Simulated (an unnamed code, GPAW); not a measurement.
# ScBr (model structure): optical spectrum from first principles

Aim: the dielectric function of ScBr (model structure), and the optical constants that follow from it. The cell was made here by substitution or stacking, whether or not such a phase is known. It was built so: All I replaced by Br and La replaced by Sc in the P6_3/mmc structure of LaI. The cell is first relaxed with the unnamed code.

Main program and level: GPAW 26.7.0; DFT, RPBE, plane-wave PAW (GPAW data sets), scalar-relativistic, RPA, optical limit.

## (1) Set-up

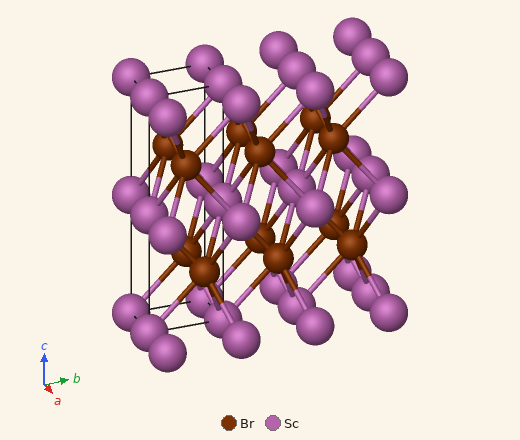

The cell as given, slightly off an axis (bromine brown, scandium purple). 2×3×1 cells are drawn. Bonds to atoms that aren't drawn are left out. Some periodic images of atoms are drawn too.

Structure file:

```cif
data_structure
_symmetry_space_group_name_H-M 'P6_3/mmc'
_symmetry_Int_Tables_number 194
_cell_length_a 3.3569
_cell_length_b 3.3569
_cell_length_c 8.2973
_cell_angle_alpha 90.000
_cell_angle_beta 90.000
_cell_angle_gamma 120.000
_cell_volume 80.97
loop_
_atom_site_label
_atom_site_type_symbol
_atom_site_symmetry_multiplicity
_atom_site_Wyckoff_symbol
_atom_site_fract_x
_atom_site_fract_y
_atom_site_fract_z
_atom_site_occupancy
Br1 Br 2 c 0.66667 0.33333 0.75000 1
Sc1 Sc 2 a 0.00000 0.00000 0.50000 1
```

## (2) Relaxation

Spectra hang on bond lengths, so the cell is first brought to its minimum.

This step: DFT, RPBE, plane-wave PAW, default files, scalar-relativistic, relaxation (unnamed code).

input.yaml reads:

```yaml
crystal:
  lattice:
    - [3.3568541015, 0.0, 0.0]
    - [-1.6784270508, 2.9071209287, 0.0]
    - [0.0, 0.0, 8.29730405]
  atoms:
    - { symbol: Br, position: [0.6666666667, 0.3333333333, 0.75] }
    - { symbol: Br, position: [0.3333333333, 0.6666666667, 0.25] }
    - { symbol: Sc, position: [0.0, 0.0, 0.5] }
    - { symbol: Sc, position: [0.0, 0.0, 0.0] }
kpoints:
  mp_grid: { grid: [8, 8, 3] }
scf:
  occupations: { method: fermi_dirac, width: 0.05 }
hamiltonian:
  xc: rpbe
output:
  forces: true
  stress: true
  write_density: true
  write_potential: true
  elf: true
  volumetric_format: npy
relax:
  f_tol: 0.02
  max_steps: 50
  cell: {}
```

Run with:

```
dft run input.yaml --threads 1 --pin off --max-ram 4096MiB --backend cpu --events-out ev --progress --plain --runs-dir out
```

Numbers of over 12 decimals in the logs are rounded to 6 here.

The program printed:

```text
Engine: dft, aarch64-unknown-linux-gnu
Pseudopotentials: kind: paw
Pseudopotential: Br, paw, valence charge 7, recommended cutoff 420 eV (normal), Br.paw
Pseudopotential: Sc, paw, valence charge 11, recommended cutoff 420 eV (normal), Sc.paw
Functional definition: RPBE
  parameter kappa = 0.804
  parameter beta = 0.066725
  exchange = rpbe_x(kappa = kappa, mu = beta*pi^2/3)
  correlation = pbe_c(beta = beta)
Crystal: 4 atoms, lattice volume = 80.972 Å³
Basis set: ecut = 420 eV, 1587 PW (Γ), exchange–correlation on 48×48×120 points (8 copies of the dense FFT grid, shifted against one another)
Bands: 22, of which v1, the nominal top of the filled ones, is band 18 counted from 1 (17 counted from 0)
Symmetry: 24 space group operations
Space group: P63/mmc (ITA 194), of the structure as read, at distance tolerance 4.3e-5 Å
k-points: 20 of 192
Non-local potential: Br, projectors of the file, l = 0: 2, l = 1: 2, l = 2: 2
Non-local potential: Sc, projectors of the file, l = 0: 3, l = 1: 2, l = 2: 3, l = 3: 1
PAW form: soft (Blöchl's): semilocal exchange-correlation on the pseudo side does not see the compensation charge
PAW frozen core: Br, regenerated for the run's functional, and the local potential with it (the file was generated under x = pbe(κ = 0.804, μ = 0.219515), c = pbe(β = 0.066725))
PAW frozen core: Sc, regenerated for the run's functional, and the local potential with it (the file was generated under x = pbe(κ = 0.804, μ = 0.219515), c = pbe(β = 0.066725))
PAW one-centre angular grid: Br, 110 points (default); XC on 64 Gauss nodes
PAW one-centre angular grid: Sc, 590 points (default); XC on 64 Gauss nodes
Initial density: superposition of atomic densities (neutral atoms: chi_scale 0, normalization atom), corrected by the library's trained network
Initial wavefunctions: pseudopotential atomic-orbital guess
Functional: x = rpbe, c = pbe(β = 0.066725)
SCF iter   1: F=—  HF=-9862.201282 eV  |F-HF|=—  |Δ(HF+E_count)|=         —  Δρ=5.46e-3  dr2=2.42e-2  ethr=1.77e-3  ⟨swp⟩=6.1  Hψ=2193  notcnv=0
preconditioner: auto → Kerker (q_TF=auto, 2.384 Å⁻¹)  [metal: Δε(μ)=0.054 eV  Ē_g=8.410 eV  σ=0.050 eV  W_gap=0.25  n_scr=24 (ndim 8)  ℏωp=18.3 eV  f_vac=0.000  D(μ)=1.99/eV (n_scr^D=4)]
SCF iter   2: F=—  HF=-9862.199665 eV  |F-HF|=—  |Δ(HF+E_count)|=   1.62e-3  Δρ=3.25e-3  dr2=1.06e-2  ethr=6.73e-5  ⟨swp⟩=1.8  Hψ=648  notcnv=0
SCF iter   3: F=—  HF=-9862.199224 eV  |F-HF|=—  |Δ(HF+E_count)|=   4.41e-4  Δρ=6.51e-4  dr2=6.15e-4  ethr=2.94e-5  ⟨swp⟩=3.0  Hψ=809  notcnv=0
SCF iter   4: F=—  HF=-9862.199242 eV  |F-HF|=—  |Δ(HF+E_count)|=   1.79e-5  Δρ=2.03e-4  dr2=5.19e-5  ethr=1.71e-6  ⟨swp⟩=2.2  Hψ=648  notcnv=0
SCF iter   5: F=—  HF=-9862.199214 eV  |F-HF|=—  |Δ(HF+E_count)|=   2.80e-5  Δρ=6.05e-5  dr2=3.64e-6  ethr=1.44e-7  ⟨swp⟩=3.0  Hψ=833  notcnv=0
SCF iter   6: F=—  HF=-9862.199214 eV  |F-HF|=—  |Δ(HF+E_count)|=   3.17e-7  Δρ=1.31e-5  dr2=1.34e-7  ethr=1.01e-8  ⟨swp⟩=2.0  Hψ=761  notcnv=0
SCF iter   7: F=-9862.199214 eV  HF=-9862.199214 eV  |F-HF|=2.46e-9  |Δ(HF+E_count)|=   1.23e-7  Δρ=2.41e-6  dr2=6.13e-9  ethr=2.78e-10  ⟨swp⟩=8.8  Hψ=2837  notcnv=0
SCF 1 converged in 7 iterations: F = -9862.199214 eV  dr2 = 6.13e-9
  greatest PAW one-centre occupation: 0.998 electrons in one spin orbital (limit 2), on the Sc atom at site 2 (counted from 0), in its partial waves of l = 0
relax step   1: F+E_penalty+E_count = -9862.19921399 eV  Δ(F+E_penalty+E_count) = +0.000e0 eV  max|allowed force component| = 2.544e-17 eV/Å  Δτ_max = 0.0000 Å  P = +6.402 GPa  Ω = 80.972 Å³  (7 SCF iters, dr2 threshold 1.00e-7 eV, accepted)
Crystal: 4 atoms, lattice volume = 90.595 Å³
Basis set: ecut = 420 eV, 1763 PW (Γ), exchange–correlation on 48×48×120 points (8 copies of the dense FFT grid, shifted against one another)
Initial density: handed on by an earlier stage of this run
Initial wavefunctions: those handed on with the density
iter 1 solved again at ethr=4.42e-4 eV; its pass at ethr=3.10e-3 eV (dr2=1.59e-1 eV) is discarded
SCF iter   1: F=—  HF=-9862.402911 eV  |F-HF|=—  |Δ(HF+E_count)|=         —  Δρ=7.58e-3  dr2=1.62e-1  ethr=4.42e-4  ⟨swp⟩=1.1  Hψ=2808  notcnv=0
preconditioner: auto → Kerker (q_TF=auto, 2.339 Å⁻¹)  [metal: Δε(μ)=0.072 eV  Ē_g=5.906 eV  σ=0.050 eV  W_gap=0.33  n_scr=24 (ndim 8)  ℏωp=15.6 eV  f_vac=0.000  D(μ)=1.98/eV (n_scr^D=4)]
SCF iter   2: F=—  HF=-9862.370589 eV  |F-HF|=—  |Δ(HF+E_count)|=   3.23e-2  Δρ=4.31e-3  dr2=6.14e-2  ethr=4.42e-4  ⟨swp⟩=2.1  Hψ=559  notcnv=0
SCF iter   3: F=—  HF=-9862.351091 eV  |F-HF|=—  |Δ(HF+E_count)|=   1.95e-2  Δρ=1.43e-3  dr2=5.62e-3  ethr=1.71e-4  ⟨swp⟩=2.0  Hψ=680  notcnv=0
SCF iter   4: F=—  HF=-9862.349880 eV  |F-HF|=—  |Δ(HF+E_count)|=   1.21e-3  Δρ=4.57e-4  dr2=3.29e-4  ethr=1.56e-5  ⟨swp⟩=2.4  Hψ=781  notcnv=0
SCF iter   5: F=—  HF=-9862.349919 eV  |F-HF|=—  |Δ(HF+E_count)|=   3.93e-5  Δρ=1.03e-4  dr2=7.41e-6  ethr=9.14e-7  ⟨swp⟩=2.0  Hψ=636  notcnv=0
SCF iter   6: F=—  HF=-9862.349930 eV  |F-HF|=—  |Δ(HF+E_count)|=   1.07e-5  Δρ=2.38e-5  dr2=4.10e-7  ethr=2.06e-8  ⟨swp⟩=2.6  Hψ=786  notcnv=0
SCF iter   7: F=-9862.349930 eV  HF=-9862.349930 eV  |F-HF|=9.30e-9  |Δ(HF+E_count)|=   6.40e-7  Δρ=3.62e-6  dr2=9.60e-9  ethr=1.11e-9  ⟨swp⟩=9.4  Hψ=3043  notcnv=0
SCF 2 converged in 7 iterations: F = -9862.349930 eV  dr2 = 9.60e-9
  greatest PAW one-centre occupation: 0.998 electrons in one spin orbital (limit 2), on the Sc atom at site 3 (counted from 0), in its partial waves of l = 0
relax step   2: F+E_penalty+E_count = -9862.34993022 eV  Δ(F+E_penalty+E_count) = -1.507e-1 eV  max|allowed force component| = 4.857e-17 eV/Å  Δτ_max = 0.0000 Å  P = -0.436 GPa  Ω = 90.595 Å³  energy of the carried Pulay correction = -1.517e-3 eV  (7 SCF iters, dr2 threshold 4.00e-7 eV, accepted)
Crystal: 4 atoms, lattice volume = 90.102 Å³
Basis set: ecut = 420 eV, 1775 PW (Γ), exchange–correlation on 48×48×120 points (8 copies of the dense FFT grid, shifted against one another)
iter 1 solved again at ethr=1.07e-5 eV; its pass at ethr=3.10e-3 eV (dr2=3.85e-3 eV) is discarded
SCF iter   1: F=—  HF=-9862.366685 eV  |F-HF|=—  |Δ(HF+E_count)|=         —  Δρ=1.72e-3  dr2=3.65e-3  ethr=1.07e-5  ⟨swp⟩=2.1  Hψ=2848  notcnv=0
preconditioner: auto → Kerker (q_TF=auto, 2.341 Å⁻¹)  [metal: Δε(μ)=0.034 eV  Ē_g=5.633 eV  σ=0.050 eV  W_gap=0.16  n_scr=24 (ndim 8)  ℏωp=15.6 eV  f_vac=0.000  D(μ)=1.93/eV (n_scr^D=4)]
SCF iter   2: F=—  HF=-9862.366025 eV  |F-HF|=—  |Δ(HF+E_count)|=   6.61e-4  Δρ=8.64e-4  dr2=9.29e-4  ethr=1.01e-5  ⟨swp⟩=2.0  Hψ=481  notcnv=0
SCF iter   3: F=—  HF=-9862.365855 eV  |F-HF|=—  |Δ(HF+E_count)|=   1.70e-4  Δρ=2.38e-4  dr2=8.87e-5  ethr=2.58e-6  ⟨swp⟩=2.4  Hψ=578  notcnv=0
SCF iter   4: F=—  HF=-9862.365789 eV  |F-HF|=—  |Δ(HF+E_count)|=   6.66e-5  Δρ=5.90e-5  dr2=7.63e-6  ethr=2.46e-7  ⟨swp⟩=2.6  Hψ=614  notcnv=0
SCF iter   5: F=—  HF=-9862.365788 eV  |F-HF|=—  |Δ(HF+E_count)|=   1.14e-6  Δρ=1.93e-5  dr2=4.37e-7  ethr=2.12e-8  ⟨swp⟩=2.0  Hψ=604  notcnv=0
SCF iter   6: F=-9862.365788 eV  HF=-9862.365788 eV  |F-HF|=1.04e-8  |Δ(HF+E_count)|=   5.69e-8  Δρ=5.17e-6  dr2=3.05e-8  ethr=1.11e-9  ⟨swp⟩=9.1  Hψ=2926  notcnv=0
SCF 3 converged in 6 iterations: F = -9862.365788 eV  dr2 = 3.05e-8
relax step   3: F+E_penalty+E_count = -9862.36578764 eV  Δ(F+E_penalty+E_count) = -1.586e-2 eV  max|allowed force component| = 2.082e-17 eV/Å  Δτ_max = 0.0000 Å  P = +0.051 GPa  Ω = 90.102 Å³  energy of the carried Pulay correction = -1.439e-3 eV  (6 SCF iters, dr2 threshold 4.00e-7 eV, accepted)
[...]
relax step   4: F+E_penalty+E_count = -9862.36825791 eV  Δ(F+E_penalty+E_count) = -2.470e-3 eV  max|allowed force component| = 1.619e-17 eV/Å  Δτ_max = 0.0000 Å  P = +0.092 GPa  Ω = 90.332 Å³  energy of the carried Pulay correction = -1.467e-3 eV  (6 SCF iters, dr2 threshold 4.00e-7 eV, accepted)
[...]
relax step   5: F+E_penalty+E_count = -9862.36830117 eV  Δ(F+E_penalty+E_count) = -4.325e-5 eV  max|allowed force component| = 1.850e-17 eV/Å  Δτ_max = 0.0000 Å  P = +0.015 GPa  Ω = 90.466 Å³  energy of the carried Pulay correction = -1.487e-3 eV  (6 SCF iters, dr2 threshold 3.98e-8 eV, accepted)
Initial wavefunctions: pseudopotential atomic-orbital guess (no wavefunctions were taken with the density)
iter 1 solved again at ethr=1.01e-7 eV; its pass at ethr=3.10e-3 eV (dr2=3.63e-5 eV) is discarded
SCF iter   1: F=—  HF=-9862.369606 eV  |F-HF|=—  |Δ(HF+E_count)|=         —  Δρ=1.40e-4  dr2=2.41e-6  ethr=1.01e-7  ⟨swp⟩=4.0  Hψ=3536  notcnv=0
preconditioner: auto → Kerker (q_TF=auto, 2.340 Å⁻¹)  [metal: Δε(μ)=0.080 eV  Ē_g=5.566 eV  σ=0.050 eV  W_gap=0.34  n_scr=24 (ndim 8)  ℏωp=15.6 eV  f_vac=0.000  D(μ)=1.68/eV (n_scr^D=4)]
SCF iter   2: F=—  HF=-9862.369550 eV  |F-HF|=—  |Δ(HF+E_count)|=   5.65e-5  Δρ=7.37e-5  dr2=6.88e-7  ethr=6.69e-9  ⟨swp⟩=2.7  Hψ=840  notcnv=0
SCF iter   3: F=—  HF=-9862.369551 eV  |F-HF|=—  |Δ(HF+E_count)|=   1.78e-6  Δρ=6.68e-6  dr2=6.99e-9  ethr=1.91e-9  ⟨swp⟩=2.0  Hψ=761  notcnv=0
SCF iter   4: F=—  HF=-9862.369552 eV  |F-HF|=—  |Δ(HF+E_count)|=   1.27e-8  Δρ=9.50e-7  dr2=8.27e-10  ethr=1.94e-11  ⟨swp⟩=2.0  Hψ=762  notcnv=0
SCF iter   5: F=—  HF=-9862.369552 eV  |F-HF|=—  |Δ(HF+E_count)|=  3.55e-10  Δρ=2.18e-7  dr2=1.03e-10  ethr=2.30e-12  ⟨swp⟩=2.4  Hψ=716  notcnv=0
SCF iter   6: F=-9862.369552 eV  HF=-9862.369552 eV  |F-HF|=5.46e-12  |Δ(HF+E_count)|=  9.09e-12  Δρ=5.99e-8  dr2=9.44e-12  ethr=1.00e-12  ⟨swp⟩=6.5  Hψ=2046  notcnv=0
SCF 6 converged in 6 iterations: F = -9862.369552 eV  dr2 = 9.44e-12
relax step   6: F+E_penalty+E_count = -9862.36955151 eV  Δ(F+E_penalty+E_count) = -1.250e-3 eV  max|allowed force component| = 2.313e-17 eV/Å  Δτ_max = 0.0000 Å  P = +0.006 GPa  Ω = 90.466 Å³  stress off target by 7.36e-3 GPa  SCF on the basis re-selected at this cell (its energy is not comparable with the rows above)  (6 SCF iters)
basis re-selected at this cell: Δ(F+E_penalty+E_count) = -1.250e-3 eV, ΔP = -0.009 GPa vs the last step (what re-selecting the basis moved, of the pressure what is left beyond the Pulay correction that the steps carried, after the strain that the cell walked since its last selection, with what the two solves' SCF thresholds leave and, on support functions, any second-order correction that the steps lacked; it is no m [...]
SCF converged after 6 iterations
Free energy (F): -9862.369552 eV
Harris-Foulkes:  -9862.369552 eV  (|F-HF|=5.46e-12)
Internal energy: -9862.354679 eV  (E = F + TS)
E sigma→0 (E₀):  -9862.362115 eV
Entropy (-TS):   -0.014873 eV (-3.718 meV/atom)
Fermi energy:    10.518819 eV
--- Per-component energies (eV) ---
  E_band       = -318.224484
  E_kinetic    = 791.765231
  E_local      = -2040.816278  (includes V_loc(G=0)·N_el)
  E_nonlocal   = 306.264577
  E_hartree    = 673.529773
  E_xc         = -740.275679
  E_vxc        = -466.490565  (∫ρ·V_xc dr)
  E_paw        = -6424.975782  (= ΣΔE_a)
  E_vpaw       = -256.006951  (= ΣTr[D̂ρ^β])
  E_aug_tail   = 0.000019  (compensation charges beyond the density's cutoff)
  E_ewald      = -2427.623357
  E_core_change = -0.223182  (= ΣΔE_core)
  E_smearing   = -0.014873  (= −TS)
  E_closure    = 0.000000  (closes the sum)
  Σ components = -9862.369552   (vs F -9862.369552, Δ=0.00e0)
--- Forces (eV/Å), atoms counted from 1 ---
  atom   1  Br     0.00000000    -0.00000000    -0.00000000
  atom   2  Br    -0.00000000     0.00000000     0.00000000
  atom   3  Sc     0.00000000     0.00000000     0.00000000
  atom   4  Sc     0.00000000    -0.00000000    -0.00000000
  max |Σ_I F_I| component: 1.05e-30 eV/Å
--- Stress (GPa, compression-positive) ---
        0.005807      -0.000000      -0.000000
       -0.000000       0.005807       0.000000
       -0.000000       0.000000       0.007359
  P = ⅓ Tr σ = 0.0063 GPa (0.063 kbar)
--- Band table (eV; the first three rows and the last of 20) ---
  k-point 0: bands = [... 14 lower, 6.8610, 6.8610, 7.8881, 10.2622, 11.1325, 11.1325, 11.3260, 11.4605]
  k-point 1: bands = [... 14 lower, 6.7631, 6.7631, 8.6440, 9.7913, 11.3004, 11.3004, 11.4622, 11.4622]
  k-point 2: bands = [... 14 lower, 6.3822, 6.6745, 8.2137, 10.4221, 10.9589, 11.2212, 11.3282, 11.6658]
  k-point 19: bands = [... 14 lower, 4.3892, 4.4200, 9.9452, 10.0853, 11.1090, 11.2538, 11.7063, 11.7937]
--- Relaxed structure (5 steps of the walk, 5 accepted, 1 SCFs on fresh bases) ---
  F+E_penalty+E_count = -9862.36955151 eV   max|allowed force component| = 2.313e-17 eV/Å   (the final SCF, on the basis selected at the relaxed cell)
  cell:  # Å, volume = 90.4661 Å³
    - [3.480438, 2.993026044698566e-11, 0]
    - [-1.740219, 3.014147, 4.095690065471352e-18]
    - [0, 1.1689636104392488e-17, 8.623582]
  atoms:
    - { symbol: Br, position: [0.666667, 0.333333, 0.75] }
    - { symbol: Br, position: [0.333333, 0.666667, 0.25] }
    - { symbol: Sc, position: [0, 0, 0.5] }
    - { symbol: Sc, position: [0, 0, 0] }
```

The job ended after 14 s (1 thread of Arm Neoverse V1, shared host; peak memory 0.37 GiB).

The steps of the relaxation:

| step | energy less that of the first step (eV) | largest force component (eV/Å) | pressure (GPa) | volume (Å³) |
| --- | --- | --- | --- | --- |
| 1 | 0.0000 | 0.0000 | 6.40 | 80.97 |
| 2 | -0.1507 | 0.0000 | -0.44 | 90.59 |
| 3 | -0.1666 | 0.0000 | 0.05 | 90.10 |
| 4 | -0.1690 | 0.0000 | 0.09 | 90.33 |
| 5 | -0.1691 | 0.0000 | 0.02 | 90.47 |
| 6* | -0.1703 | 0.0000 | 0.01 | 90.47 |

Relaxation steps marked * repeat the geometry before them on a plane-wave basis chosen anew for their cell, so energy and pressure can jump there.

The run keeps the 24 symmetry operations that it works with, so distortions that break them were not tested.

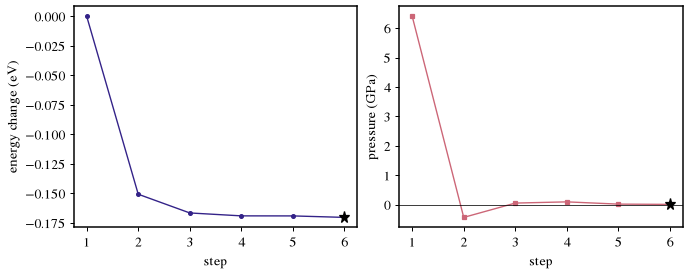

Energy and pressure along the relaxation. Stars mark steps on a basis chosen anew.

| conventional cell, symmetrised | before | after | change |
| --- | --- | --- | --- |
| a (Å) | 3.357 | 3.480 | +3.7 % |
| b (Å) | 3.357 | 3.480 | +3.7 % |
| c (Å) | 8.297 | 8.624 | +3.9 % |
| volume (Å³/atom) | 20.24 | 22.62 | +11.7 % |

The relaxed structure:

```cif
data_structure
_symmetry_space_group_name_H-M 'P 1'
_symmetry_Int_Tables_number 1
_cell_length_a 3.4804
_cell_length_b 3.4804
_cell_length_c 8.6236
_cell_angle_alpha 90.000
_cell_angle_beta 90.000
_cell_angle_gamma 120.000
_cell_volume 90.47
loop_
_atom_site_label
_atom_site_type_symbol
_atom_site_fract_x
_atom_site_fract_y
_atom_site_fract_z
_atom_site_occupancy
Br1 Br 0.66667 0.33333 0.75000 1
Br2 Br 0.33333 0.66667 0.25000 1
Sc3 Sc 0.00000 0.00000 0.50000 1
Sc4 Sc 0.00000 0.00000 0.00000 1
```

The relaxation ends with a pressure of 0.01 GPa.

[end of part 1 of 3]

[Machine, clock and banner lines and Python warnings are left out of the logs.]

[Logs are printed without paths, hosts, clocks, repeated set-up lines and the standing remarks that a program may print on its own settings, such as how far it seeks lower states.]

[Hosts, paths, dates, database ids (printed as entryN), source tags and the programs' standing remarks are cut or masked in the printed files.]
